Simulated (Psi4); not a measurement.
## Single-point calculation of CHS

CHS, multiplicity 2, computed with wB97X-D/def2-SVP, UKS (Psi4 1.11).

The geometry comes from this level: GFN2-xTB.

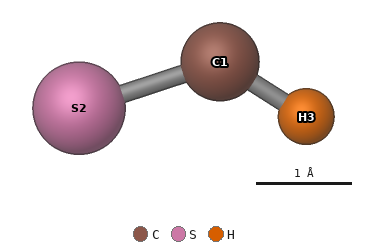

Figure 1. The structure as given in the input (ball-and-stick view, seen at a tilt; atoms are numbered from 1 in the order of the input). Bond lengths as drawn: C–H 1.08 Å and C–S 1.56 Å.

**The input (job.inp)**
```
memory 1.6 GB

molecule {
  0 2
  C     -0.30713719     0.69783806    -0.08673843
  S      2.13769599    -0.44091090     1.12336659
  H     -1.83055880    -0.25692716    -1.03662816
  units bohr
  symmetry c1
}

set {
  reference            uks
  puream               true
  scf_type             df
  dft_radial_points    99
  dft_spherical_points 590
  df_basis_scf         def2-universal-jkfit
  maxiter              150
}

e_tot = energy('wb97x-d/def2-SVP')
print_variables()
```

Run on 1 thread of Intel Xeon (Sapphire Rapids), 16 GiB of memory available, shared host.

Launch command:
```bash
psi4 -i job.inp -o job.out -n 1
```

**What the program printed**
```
Psi4 1.11 release

   => Loading Basis Set <=

    Name: DEF2-SVP
    Role: ORBITAL
    Keyword: BASIS

   => WB97X-D: Empirical Dispersion <=

    Chai and Head-Gordon Dispersion Correction

        s6 =       1.000000

         ---------------------------------------------------------
                                   SCF
                              UKS Reference
                        1 Threads,   1525 MiB Core
         ---------------------------------------------------------

  ==> Geometry <==

    Molecular point group: c1
    Full point group: Cs

    Geometry (in Bohr), charge = 0, multiplicity = 2:

       Center              X                  Y                   Z               Mass
    ------------   -----------------  -----------------  -----------------  -----------------
         C           -1.897067024587     0.835230023365     0.000000000000    12.000000000000
         S            0.828327380631    -0.309557278874    -0.000000000000    31.972071174400
         H           -3.689665919463    -0.124597944754     0.000000000000     1.007825032230

  Running in c1 symmetry.

  Rotational constants: A =     28.33494  B =      0.68277  C =      0.66671 [cm^-1]
  Rotational constants: A = 849460.03160  B =  20468.99048  C =  19987.36547 [MHz]
  Nuclear repulsion =   38.964786257119300

  Charge       = 0
  Multiplicity = 2
  Electrons    = 23
  Nalpha       = 12
  Nbeta        = 11

  ==> Algorithm <==

  SCF Algorithm Type is DF.
  DIIS enabled.
  MOM disabled.
  Fractional occupation disabled.
  Guess Type is SAD.
  Energy threshold   = 1.00e-06
  Density threshold  = 1.00e-06
  Integral threshold = 1.00e-12

  ==> Primary Basis <==

  Basis Set: DEF2-SVP
    Blend: DEF2-SVP
    Number of shells: 17
    Number of basis functions: 37
    Number of Cartesian functions: 39
    Spherical Harmonics?: true
    Max angular momentum: 2

  ==> DFT Potential <==

   => LibXC <=

    Version 7.1.2

   => Composite Functional: WB97X-D <=

    wB97X-D Hyb-GGA Exchange-Correlation Functional

    Deriv               =              1
    GGA                 =           TRUE
    Meta                =          FALSE

    Exchange Hybrid     =           TRUE
    MP2 Hybrid          =          FALSE

   => Exchange-Correlation Functionals <=

    1.0000   wB97X-D range-separated functional

   => Exact (HF) Exchange <=

    0.7780            HF,LR [omega = 0.2000]
    0.2220               HF

   => LibXC Density Thresholds  <==

    XC_HYB_GGA_XC_WB97X_D:  1.00E-14

   => Molecular Quadrature <=

    Radial Scheme          =       TREUTLER
    Pruning Scheme         =           NONE
    Nuclear Scheme         =       TREUTLER

    Blocking Scheme        =         OCTREE
    BS radius alpha        =              1
    Pruning alpha          =              1
    Radial Points          =             99
    Spherical Points       =            590
    Total Points           =         164274
    Total Blocks           =           1274
    Max Points             =            256
    Max Functions          =             37
    Weights Tolerance      =       1.00E-15

   => Loading Basis Set <=

    Name: DEF2-UNIVERSAL-JKFIT
    Role: JKFIT
    Keyword: DF_BASIS_SCF

  ==> Integral Setup <==

  DFHelper Memory: AOs need 0.007 GiB; user supplied 0.960 GiB.
  SCF_SUBTYPE=INCORE selected. In-core MEM_DF algorithm will be used.
  Using in-core AOs.

  ==> MemDFJK: Density-Fitted J/K Matrices <==

    J tasked:                   Yes
    K tasked:                   Yes
    wK tasked:                  Yes
    Omega:                2.000E-01
    Memory [MiB]:               983
    Algorithm:                 Core
    Schwarz Cutoff:           1E-12
    Mask sparsity (%):       0.1461
    Fitting Condition:        1E-10

   => Auxiliary Basis Set <=

  Basis Set: DEF2-UNIVERSAL-JKFIT
    Blend: DEF2-UNIVERSAL-JKFIT
    Number of shells: 69
    Number of basis functions: 221
    Number of Cartesian functions: 264
    Spherical Harmonics?: true
    Max angular momentum: 4

  Cached 100.0% of DFT collocation blocks in 0.157 [GiB].

  Minimum eigenvalue in the overlap matrix is 1.1019484474E-02.
  Reciprocal condition number of the overlap matrix is 2.9352351660E-03.
    Using symmetric orthogonalization.

  ==> Pre-Iterations <==

  SCF Guess: Superposition of Atomic Densities via on-the-fly atomic UHF (no occupation information).

   -------------------------
    Irrep   Nso     Nmo
   -------------------------
     A         37      37
   -------------------------
    Total      37      37
   -------------------------

  ==> Iterations <==

                           Total Energy        Delta E     RMS |[F,P]|

   @DF-UKS iter SAD:  -436.20344842887363   -4.36203e+02   0.00000e+00
   @DF-UKS iter   1:  -436.58281967963165   -3.79371e-01   7.33539e-03 DIIS/ADIIS
   @DF-UKS iter   2:  -436.57122100437113    1.15987e-02   8.48082e-03 DIIS/ADIIS
   @DF-UKS iter   3:  -436.62772351501599   -5.65025e-02   9.56630e-04 DIIS/ADIIS
   @DF-UKS iter   4:  -436.62859551782185   -8.72003e-04   3.45645e-04 DIIS/ADIIS
   @DF-UKS iter   5:  -436.62875975536878   -1.64238e-04   1.04790e-04 DIIS/ADIIS
   @DF-UKS iter   6:  -436.62880039067949   -4.06353e-05   6.40548e-05 DIIS
   @DF-UKS iter   7:  -436.62883642470456   -3.60340e-05   2.95857e-05 DIIS
   @DF-UKS iter   8:  -436.62884615902840   -9.73432e-06   1.36355e-05 DIIS
   @DF-UKS iter   9:  -436.62884805398664   -1.89496e-06   5.22995e-06 DIIS
   @DF-UKS iter  10:  -436.62884830286959   -2.48883e-07   1.85752e-06 DIIS
   @DF-UKS iter  11:  -436.62884832945787   -2.65883e-08   7.40293e-07 DIIS
  Energy and wave function converged.

  ==> Post-Iterations <==

   Electrons on quadrature grid:
      Nalpha   =   11.9999999631 ; deviation = -3.690e-08
      Nbeta    =   10.9999999608 ; deviation = -3.922e-08
      Ntotal   =   22.9999999239 ; deviation = -7.612e-08

   @Spin Contamination Metric:   7.076795249E-03
   @S^2 Expected:                7.500000000E-01
   @S^2 Observed:                7.570767952E-01
   @S   Expected:                5.000000000E-01
   @S   Observed:                5.000000000E-01

    Orbital Energies [Eh]
    ---------------------

    Alpha Occupied:

       1A    -89.034001     2A    -10.373621     3A     -8.087686
       4A     -6.039622     5A     -6.038303     6A     -6.035929
       7A     -0.916275     8A     -0.681782     9A     -0.521323
      10A     -0.437725    11A     -0.420863    12A     -0.286538

    Alpha Virtual:

      13A     -0.020950    14A      0.165527    15A      0.246443
      16A      0.376386    17A      0.507709    18A      0.536388
      19A      0.567387    20A      0.572723    21A      0.706511
      22A      0.716584    23A      0.727863    24A      0.741212
      25A      0.760080    26A      0.830428    27A      0.896862
      28A      0.945979    29A      1.221667    30A      1.388512
      31A      1.552002    32A      1.875444    33A      1.956168
      34A      2.037094    35A      2.211003    36A      2.435910
      37A      2.921613

    Beta Occupied:

       1A    -89.032278     2A    -10.363678     3A     -8.085839
       4A     -6.038005     5A     -6.037433     6A     -6.029944
       7A     -0.901254     8A     -0.655647     9A     -0.501790
      10A     -0.412923    11A     -0.383321

    Beta Virtual:

      12A     -0.015198    13A     -0.003161    14A      0.172669
      15A      0.260079    16A      0.380177    17A      0.526234
      18A      0.542465    19A      0.583874    20A      0.606269
      21A      0.720646    22A      0.722481    23A      0.742421
      24A      0.754463    25A      0.777343    26A      0.832612
      27A      0.907033    28A      0.965533    29A      1.233794
      30A      1.408772    31A      1.582342    32A      1.918300
      33A      1.977094    34A      2.074244    35A      2.228872
      36A      2.468363    37A      2.940090

    Final Occupation by Irrep:
              A
    DOCC [    11 ]
    SOCC [     1 ]
    NA   [    12 ]
    NB   [    11 ]

  @DF-UKS Final Energy:  -436.62884832945787

   => Energetics <=

    Nuclear Repulsion Energy =             38.9647862571193002
    One-Electron Energy =                -678.3137658962702972
    Two-Electron Energy =                 225.3759393345314095
    DFT Exchange-Correlation Energy =     -22.6557315273132680
    Empirical Dispersion Energy =          -0.0000764975250285
    VV10 Nonlocal Energy =                  0.0000000000000000
    Total Energy =                       -436.6288483294579237

  UHF NO Occupations:
  HONO-2 :   10  A 1.9986002
  HONO-1 :   11  A 1.9982309
  HONO-0 :   12  A 1.0000000
  LUNO+0 :   13  A 0.0017691
  LUNO+1 :   14  A 0.0013998
  LUNO+2 :   15  A 0.0002304
  LUNO+3 :   16  A 0.0000950

Computation Completed

Properties will be evaluated at   0.000000,   0.000000,   0.000000 [a0]

Properties computed using the SCF density matrix

 Multipole Moments:

 ------------------------------------------------------------------------------------
     Multipole            Electronic (a.u.)      Nuclear  (a.u.)        Total (a.u.)
 ------------------------------------------------------------------------------------

 L = 1.  Multiply by 2.5417464519 to convert [e a0] to [Debye]
 Dipole X            :          1.5006271           -1.8188300           -0.3182028
 Dipole Y            :         -0.2624775           -0.0661343           -0.3286117
 Dipole Z            :          0.0000000            0.0000000            0.0000000
 Magnitude           :                                                    0.4574262

 ------------------------------------------------------------------------------------

	total time  =          5 seconds =       0.08 minutes

  Variable Map:
  ----------------------------------------------------------------------------
  "CURRENT ENERGY"                       =>    -436.628848329458
  "CURRENT REFERENCE ENERGY"             =>    -436.628848329458
  "DD SOLVATION ENERGY"                  =>       0.000000000000
  "DFT FUNCTIONAL TOTAL ENERGY"          =>    -436.628771831933
  "DFT TOTAL ENERGY"                     =>    -436.628848329458
  "DFT VV10 ENERGY"                      =>       0.000000000000
  "DFT XC ENERGY"                        =>     -22.655731527313
  "DISPERSION CORRECTION ENERGY"         =>      -0.000076497525
  "GRID ELECTRONS ALPHA"                 =>      11.999999963097
  "GRID ELECTRONS BETA"                  =>      10.999999960780
  "GRID ELECTRONS TOTAL"                 =>      22.999999923877
  "NUCLEAR REPULSION ENERGY"             =>      38.964786257119
  "ONE-ELECTRON ENERGY"                  =>    -678.313765896270
  "PCM POLARIZATION ENERGY"              =>       0.000000000000
  "PE ENERGY"                            =>       0.000000000000
  "SCF ITERATION ENERGY"                 =>    -436.628848329458
  "SCF ITERATIONS"                       =>      11.000000000000
  "SCF TOTAL ENERGY"                     =>    -436.628848329458
  "TWO-ELECTRON ENERGY"                  =>     225.375939334531
  "WB97X-D DISPERSION CORRECTION ENERGY" =>      -0.000076497525
  "XC GRID RADIAL POINTS"                =>      99.000000000000
  "XC GRID SPHERICAL POINTS"             =>     590.000000000000
  "XC GRID TOTAL POINTS"                 =>  164274.000000000000

  Array Variable Map:
  ----------------------------------------------------------------------------
  "CURRENT DIPOLE"                       =>      -0.318202829312 ... 0.000000000000 1 by 3
  "SCF DIPOLE"                           =>      -0.318202829312 ... 0.000000000000 1 by 3
  "SCF TOTAL ENERGIES"                   =>    -436.203448428874 ... -436.628848329458 1 by 12

    Psi4 run time: 0:00:04.56
```

**Results in brief**

- outcome: converged
- total energy: −436.628848 hartree
- dispersion energy: −0.000076 hartree
- basis functions: 37
- ⟨S²⟩: 0.757
- dipole moment: 1.16 D
- wall time: 6 s
- peak memory: 0.38 GiB
